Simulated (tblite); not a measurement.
**GFN1-xTB (GBSA ether, electronic temperature 1000 K) run of C4H5S− (SMILES C=C/C=C/[S-])**

What is the vertical ionisation energy of C4H5S− at GFN1-xTB (GBSA ether, electronic temperature 1000 K)? Input form: an ASE script.

Program for the calculation: tblite 0.8.0.

4 further runs of the same task are left out: 2 for a known fault of the program, 2 set aside as unsound or not needed.

## (1) The structure to begin with

C4H5S− has 10 atoms, charge -1, and is taken as a singlet. As SMILES, `C=C/C=C/[S-]`. The shape is that of a GFN2-xTB optimisation. This is one conformer, not always the lowest.

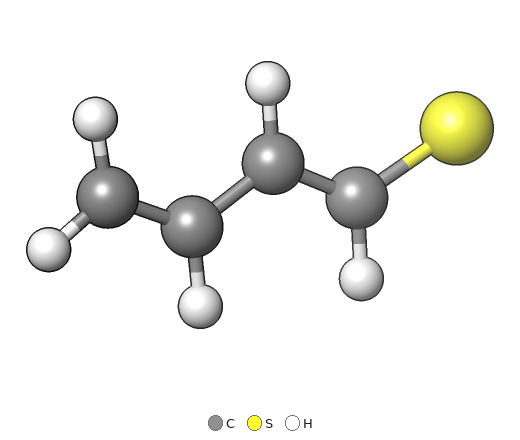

Viewed from a chosen angle; carbon grey, sulfur yellow, hydrogen white.

## (2) Energy and forces at GFN1-xTB (GBSA ether, electronic temperature 1000 K)

Input file molecule.xyz:

```xyz
10

C     -1.108730    -1.420660     0.610810
C     -0.037000    -0.640360     0.387720
C     -0.023600     0.566180    -0.356980
C      1.096960     1.313930    -0.547580
S      1.207200     2.757890    -1.414770
H     -2.080810    -1.167830     0.217150
H     -1.048120    -2.330040     1.189440
H      0.918460    -0.945900     0.810070
H     -0.955570     0.904770    -0.793760
H      2.031220     0.962030    -0.102100
```

Input file job.py:

```python
# GFN1-xTB energy and gradient with ASE
import json
import numpy as np
from ase.io import read
from tblite.ase import TBLite
from ase.units import Debye

atoms = read("molecule.xyz")
start = atoms.get_positions()

atoms.calc = TBLite(
    method="GFN1-xTB",
    charge=-1,
    max_iterations=80,
    mixer_damping=0.1,
    guess="sad",
    electronic_temperature=1000,
    solvation=("gbsa", "ether"),
)
print(f"E: {atoms.get_potential_energy():.6f} eV")
print(f"Dipole: {np.linalg.norm(atoms.get_dipole_moment()) / Debye:.4f} D")
for a, q in zip(atoms, atoms.get_charges()):
    print(f"{a.symbol}{a.index + 1} {q:+.4f}")
print("Forces (eV/angstrom):")
for a, F in zip(atoms, atoms.get_forces()):
    print(f"{a.symbol:<2} {F[0]:11.6f} {F[1]:11.6f} {F[2]:11.6f}")
json.dump(dict(energy=atoms.get_potential_energy(), forces=atoms.get_forces().tolist(), dipole=atoms.get_dipole_moment().tolist(), charges=atoms.get_charges().tolist(),
               symbols=atoms.get_chemical_symbols(), start=start.tolist(), final=atoms.positions.tolist()), open("results.json", "w"))
```

On the command line:

```console
$ python job.py
```

The log of the run:

```text
------------------------------------------------------------
  cycle        total energy    energy error   density error
------------------------------------------------------------
      1     -15.00729917173  -1.5208336E+01   6.4144882E-01
      2     -15.03380828952  -2.6509118E-02   5.7373346E-01
      3     -14.98139724517   5.2411044E-02   2.9226315E-01
      4     -14.94142916689   3.9968078E-02   3.3394204E-01
      5     -15.06623193288  -1.2480277E-01   6.7518529E-02
      6     -15.07240532865  -6.1733958E-03   9.2403945E-03
      7     -15.07249192915  -8.6600497E-05   4.2035245E-03
      8     -15.07249847473  -6.5455789E-06   2.1655476E-03
      9     -15.07249839025   8.4474303E-08   1.2768450E-03
     10     -15.07249848337  -9.3119448E-08   1.0938780E-03
     11     -15.07249939714  -9.1376408E-07   2.6742180E-04
     12     -15.07249950115  -1.0401582E-07   3.5540797E-05
     13     -15.07249950141  -2.5623770E-10   4.1698376E-05
     14     -15.07249950337  -1.9597923E-09   1.2247330E-05
------------------------------------------------------------

 total:                                   0.006 sec
E: -410.143602 eV
Dipole: 7.5382 D
C1 -0.2135
C2 -0.0252
C3 -0.1801
C4 +0.0356
S5 -0.5178
H6 -0.0061
H7 -0.0094
H8 -0.0177
H9 -0.0195
H10 -0.0462
Forces (eV/angstrom):
C    -0.288322   -0.260476    0.090074
C     0.309573    0.099934    0.011329
C    -0.546457   -0.388204    0.110366
C     0.830330    0.809102   -0.297827
S    -0.086976    0.074596   -0.067401
H    -0.197566   -0.001834   -0.047092
H     0.005722   -0.076958    0.049509
H     0.125491   -0.066799    0.071416
H    -0.202441    0.065185   -0.088703
H     0.050645   -0.254545    0.168330
```

Wall time 0.64 s (1 thread of Arm Neoverse V1, shared host).

## (3) Doublet neutral C4H5S at the same level

Input file input.xyz:

```xyz
10

C     -1.108730    -1.420660     0.610810
C     -0.037000    -0.640360     0.387720
C     -0.023600     0.566180    -0.356980
C      1.096960     1.313930    -0.547580
S      1.207200     2.757890    -1.414770
H     -2.080810    -1.167830     0.217150
H     -1.048120    -2.330040     1.189440
H      0.918460    -0.945900     0.810070
H     -0.955570     0.904770    -0.793760
H      2.031220     0.962030    -0.102100
```

Input file xtb_job.py:

```python
import json
import numpy as np
from ase.io import read
from tblite.ase import TBLite
from ase.units import kcal, mol as mol_
from ase.units import Debye

atoms = read("input.xyz")
start = atoms.get_positions()

atoms.calc = TBLite(
    method="GFN1-xTB",
    multiplicity=2,
    max_iterations=80,
    mixer_damping=0.1,
    guess="sad",
    electronic_temperature=1000,
    solvation=("gbsa", "ether"),
)
print(f"Potential energy: {atoms.get_potential_energy() / (kcal / mol_):.6f} kcal/mol")
print(f"Dipole: {np.linalg.norm(atoms.get_dipole_moment()) / Debye:.4f} D")
for a, q in zip(atoms, atoms.get_charges()):
    print(f"{a.symbol}{a.index + 1} {q:+.4f}")
print("Forces (eV/angstrom):")
for a, F in zip(atoms, atoms.get_forces()):
    print(f"{a.symbol:<2} {F[0]:11.6f} {F[1]:11.6f} {F[2]:11.6f}")
json.dump(dict(energy=atoms.get_potential_energy(), forces=atoms.get_forces().tolist(), dipole=atoms.get_dipole_moment().tolist(), charges=atoms.get_charges().tolist(),
               symbols=atoms.get_chemical_symbols(), start=start.tolist(), final=atoms.positions.tolist()), open("results.json", "w"))
```

On the command line:

```console
$ python xtb_job.py
```

The log of the run:

```text
------------------------------------------------------------
  cycle        total energy    energy error   density error
------------------------------------------------------------
      1     -14.66906117511  -1.4870098E+01   5.7314178E-01
      2     -14.71992373979  -5.0862565E-02   5.1539558E-01
      3     -14.68858103828   3.1342702E-02   3.8257925E-01
      4     -14.66795863673   2.0622402E-02   1.9028780E-01
      5     -14.72976836883  -6.1809732E-02   7.7949623E-02
      6     -14.74174818087  -1.1979812E-02   2.8668865E-02
      7     -14.74349876710  -1.7505862E-03   6.6893814E-03
      8     -14.74356783993  -6.9072833E-05   2.2464065E-03
      9     -14.74356564239   2.1975408E-06   2.1245665E-03
     10     -14.74357444734  -8.8049436E-06   1.0477131E-03
     11     -14.74357595654  -1.5092018E-06   6.8824346E-04
     12     -14.74357655085  -5.9430613E-07   4.3013872E-04
     13     -14.74357680203  -2.5118762E-07   2.6233312E-04
     14     -14.74357693295  -1.3091234E-07   4.2663543E-05
     15     -14.74357693431  -1.3609132E-09   3.4730167E-05
     16     -14.74357693697  -2.6618956E-09   1.3489059E-06
------------------------------------------------------------

 total:                                   0.006 sec
Potential energy: -9251.734207 kcal/mol
Dipole: 2.6063 D
C1 -0.0585
C2 -0.0133
C3 -0.0319
C4 +0.0658
S5 -0.1593
H6 +0.0420
H7 +0.0459
H8 +0.0352
H9 +0.0386
H10 +0.0353
Forces (eV/angstrom):
C    -0.114237    0.103218   -0.093438
C     0.369202   -0.368326    0.316358
C    -0.695581   -0.007120   -0.161903
C     0.917694    0.457880   -0.059289
S    -0.189324   -0.134679    0.037467
H    -0.133030    0.003374   -0.034469
H     0.040475    0.004086    0.007836
H     0.040165   -0.009829    0.015316
H    -0.131275    0.034110   -0.052156
H    -0.104087   -0.082714    0.024279
```

Wall time 0.64 s (1 thread of Arm Neoverse V1, shared host).

## (4) Summary of results

Level: GFN1-xTB (GBSA ether, electronic temperature 1000 K).

| quantity | value |
| --- | --- |
| singlet C4H5S−: total energy | -15.07250 Eh |
| singlet C4H5S−: largest force on an atom | 1.197 eV/Å |
| doublet neutral C4H5S: total energy | -14.74358 Eh |
| doublet neutral C4H5S: dipole moment | 2.61 D |
| doublet neutral C4H5S: largest force on an atom | 1.027 eV/Å |
| vertical detachment energy (to the doublet neutral) | 8.950 eV |

What this shows: Removing an electron at fixed nuclei costs 8.95 eV (864 kJ/mol). The largest force (singlet C4H5S−) is 1.20 eV/Å: the shape isn't a stationary point for this species at this level. The continuum is in equilibrium with both charges, so this lies below a true vertical value in solution, where the slow polarisation stays frozen. No empirical shift is applied, and without it xTB methods put this difference several eV too high.
